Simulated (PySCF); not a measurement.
**CH5ClOSi: density, localisation and related maps**

```json
{"atom": "O", "x (Å)": "1.7029", "y (Å)": "0.6523", "z (Å)": "0.1971"}
{"atom": "Si", "x (Å)": "0.6609", "y (Å)": "-0.5838", "z (Å)": "0.1618"}
{"atom": "C", "x (Å)": "-1.0555", "y (Å)": "0.0294", "z (Å)": "-0.4286"}
{"atom": "Cl", "x (Å)": "-1.5996", "y (Å)": "1.3534", "z (Å)": "0.6462"}
{"atom": "H", "x (Å)": "1.4660", "y (Å)": "1.4987", "z (Å)": "0.5714"}
{"atom": "H", "x (Å)": "1.2259", "y (Å)": "-1.4768", "z (Å)": "-0.8383"}
{"atom": "H", "x (Å)": "0.4743", "y (Å)": "-1.1732", "z (Å)": "1.4857"}
{"atom": "H", "x (Å)": "-1.8236", "y (Å)": "-0.7372", "z (Å)": "-0.3865"}
{"atom": "H", "x (Å)": "-1.0377", "y (Å)": "0.4432", "z (Å)": "-1.4341"}
```

Geometry: GFN2-xTB.

These are results of PBE0/pcSseg-1, SCF density, gas phase, non-relativistic in PySCF 2.14.0, not measurements.

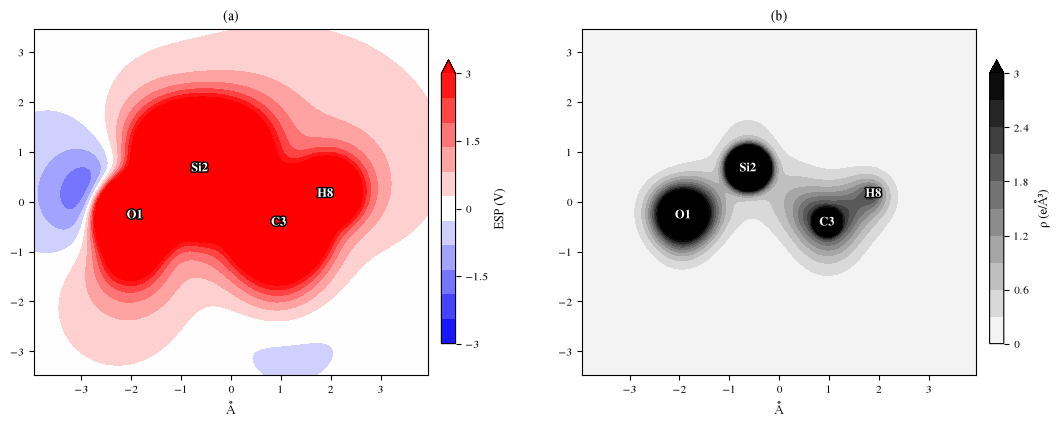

Figure 1. (a) electrostatic potential; (b) electron density on the plane of atoms O1, Si2 and C3.

Read the bonding off the picture.

Answer. The plane passes through O, Si, C and H nuclei. Si–O (1.62 Å): ρ is about 1.2 e/Å³ halfway. C–Si (1.92 Å): ρ is about 0.92 e/Å³ halfway. C–H (1.09 Å): the density is about 2 e/Å³ at the midpoint. In this plane, outside the dense part of the molecule, the potential is most negative (−1.7 V) near O1.

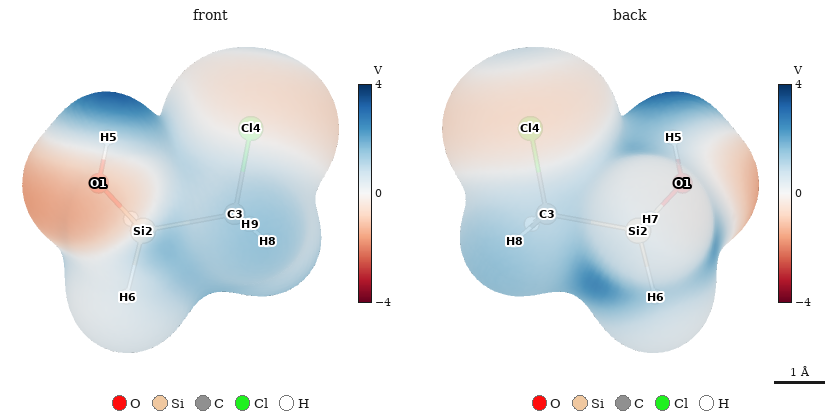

Figure 2. The molecular electrostatic potential painted on the density surface at 0.004 e/bohr³, seen from the front and from behind; the colour scale runs from red (negative) to blue (positive).

Describe the electrostatic potential map.

Answer. The most negative region (about −1.6 V) lies over O1, the most positive (about +3.1 V) over H5. Cl4 shows a σ-hole: about +0.6 V at the tip opposite its bond, against about −0.2 V on its flanks. O1 is a likely acceptor of a hydrogen bond.

Run time: the PBE0/pcSseg-1 NMR shielding run behind this (9 atoms in its input) took 18 s on one thread of Arm Neoverse N1, with a peak memory of 0.46 GiB. The host was shared, so the time is rough.
